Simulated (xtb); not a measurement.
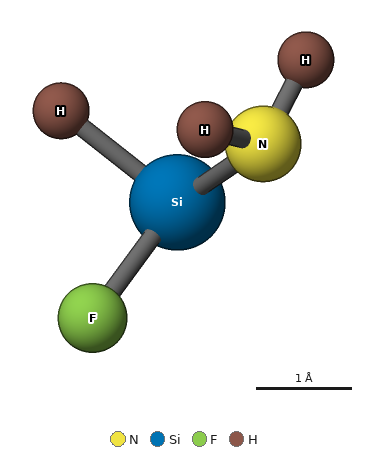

The input geometry (ball-and-stick view, seen at a tilt).

## Optimise calculation of SiNH₃F (charge −1)

SiNH₃F, charge −1, SMILES N[SiH-]F, computed with GFN1-xTB, ddCOSMO solvent nitromethane (xtb 6.7.1).

The run did not end well.

### Input (geo.gen)
```
6 C
 N Si F H
   1  1     -0.77366700      0.02177400     -0.59238100
   2  2     -0.08579700     -0.61497600      0.92800900
   3  3      1.27637300     -1.40511600      0.23934900
   4  4     -1.48878700      0.71734400     -0.40959100
   5  4     -0.03207000      0.48751000     -1.29637000
   6  4      0.76697300      0.58183400      1.45087900
```

Hardware: 1 thread of Intel Xeon (Granite Rapids), 64 GiB of memory available, shared host.

Launch command:
```bash
xtb geo.gen --iterations 3 --cycles 30 -c -1 --cosmo nitromethane -o tight --gfn 1 > out.txt
```

### What the program printed
```
* xtb version 6.7.1
   ID    Z sym.   atoms
    1    7 N      1
    2   14 Si     2
    3    9 F      3
    4    1 H      4-6

           -------------------------------------------------
          |                Calculation Setup                |
           -------------------------------------------------

          program call               : xtb geo.gen --iterations 3 --cycles 30 -c -1 --cosmo nitromethane -o tight --gfn 1
          coordinate file            : geo.gen
          omp threads                :                     1

           -------------------------------------------------
          |                 G F N 1 - x T B                 |
           -------------------------------------------------

      * Hamiltonian:
        H0-scaling (s, p, d)           1.850000    2.250000    2.000000
        zeta-weighting                 0.000000
      * Dispersion:
        s8                             2.400000
        a1                             0.630000
        a2                             5.000000
        s9                             0.000000
      * Repulsion:
        kExp                           1.500000
        rExp                           1.000000
      * Coulomb:
        alpha                          2.000000
        third order                    atomic
        anisotropic                    false
      * Halogen bond correction:
        rad-scale                      1.300000
        damping                        0.440000

      * Solvation model:               COSMO
        Solvent                        nitromethane
        Parameter file                 internal GFN1-xTB/ALPB+COSMO
        Dielectric constant                3.6562E+01
        Reference state                gsolv [1 M gas/solution]
        Free energy shift                  0.0000E+00 Eh       0.0000E+00 kcal/mol
        Temperature                        2.9815E+02 K
        Density                            1.1400E+00 kg/L
        Solvent mass                       6.1040E+01 g/mol
        vdW Radii scaling                  1.0000E+00
        Surface tension                    1.0000E-05 Eh       1.5569E+01 dyn/cm
        Grid points                               230 per atom

          ...................................................
          :                      SETUP                      :
          :.................................................:
          :  # basis functions                  24          :
          :  # atomic orbitals                  23          :
          :  # shells                           13          :
          :  # electrons                        20          :
          :  # halogen bonds                     0          :
          :  max. iterations                     3          :
          :  Hamiltonian                  GFN1-xTB          :
          :  restarted?                      false          :
          :  GBSA solvation                   true          :
          :  PC potential                    false          :
          :  electronic temp.          300.0000000     K    :
          :  accuracy                    1.0000000          :
          :  -> integral cutoff          0.2500000E+02      :
          :  -> integral neglect         0.1000000E-07      :
          :  -> SCF convergence          0.1000000E-05 Eh   :
          :  -> wf. convergence          0.2000000E-04 e    :
          :  Broyden damping             0.4000000          :
          :  net charge                         -1          :
          :  unpaired electrons                  0          :
          ...................................................

 iter      E             dE          RMSdq      gap      omega  full diag
   1    -12.1911437 -0.121911E+02  0.578E+00    4.38       0.0  T
   2    -12.2089739 -0.178301E-01  0.335E+00    4.33       1.0  T
   3    -12.2120785 -0.310469E-02  0.890E-01    4.27       1.0  T

   *** convergence criteria cannot be satisfied within 3 iterations ***

         #    Occupation            Energy/Eh            Energy/eV
      -------------------------------------------------------------
         1        2.0000           -0.7809852             -21.2517
       ...           ...                  ...                  ...
         4        2.0000           -0.5166575             -14.0590
         5        2.0000           -0.5009882             -13.6326
         6        2.0000           -0.4965073             -13.5107
         7        2.0000           -0.4780022             -13.0071
         8        2.0000           -0.4571133             -12.4387
         9        2.0000           -0.3880173             -10.5585
        10        2.0000           -0.3378894              -9.1944 (HOMO)
        11                         -0.1808309              -4.9207 (LUMO)
        12                         -0.1523647              -4.1461
        13                         -0.0887870              -2.4160
        14                         -0.0414536              -1.1280
        15                         -0.0168658              -0.4589
       ...                                ...                  ...
        23                          1.0625377              28.9131
      -------------------------------------------------------------
                  HL-Gap            0.1570585 Eh            4.2738 eV
             Fermi-level           -0.2593601 Eh           -7.0575 eV

 SCC (total)                   0 d,  0 h,  0 min,  0.011 sec
 SCC setup                      ...        0 min,  0.000 sec (  2.303%)
 Dispersion                     ...        0 min,  0.000 sec (  0.428%)
 classical contributions        ...        0 min,  0.000 sec (  0.152%)
 integral evaluation            ...        0 min,  0.001 sec (  6.345%)
 iterations                     ...        0 min,  0.007 sec ( 61.959%)
 molecular gradient             ...        0 min,  0.002 sec ( 19.442%)
 printout                       ...        0 min,  0.001 sec (  9.304%)

########################################################################
[ERROR] Program stopped due to fatal error
-3- Single point calculation terminated
-2- xtb_calculator_singlepoint: Electronic structure method terminated
-1- scf: Self consistent charge iterator did not converge
########################################################################
```

### Standard error
```
ERROR STOP
Error termination. Backtrace:
abnormal termination of xtb
```

### What the run reported

| quantity | value |
| --- | --- |
| outcome | not converged |
| electrons treated | 20 |
| basis functions | 24 |
| HOMO | −9.19 eV |
| LUMO | −4.92 eV |
| peak memory | 0.068 GiB |

### Diagnosis

Some settings of this run were drawn to be unusual or wrong (max_iter set to 3; opt_cycles set to 30). The run did not converge. Its last values are not results.

The xtb run behind this (6 atoms in its input) lasted 0.06 s of wall time on one thread of Intel Xeon 6975P-C (Granite Rapids). The machine was shared, so the time is rough.
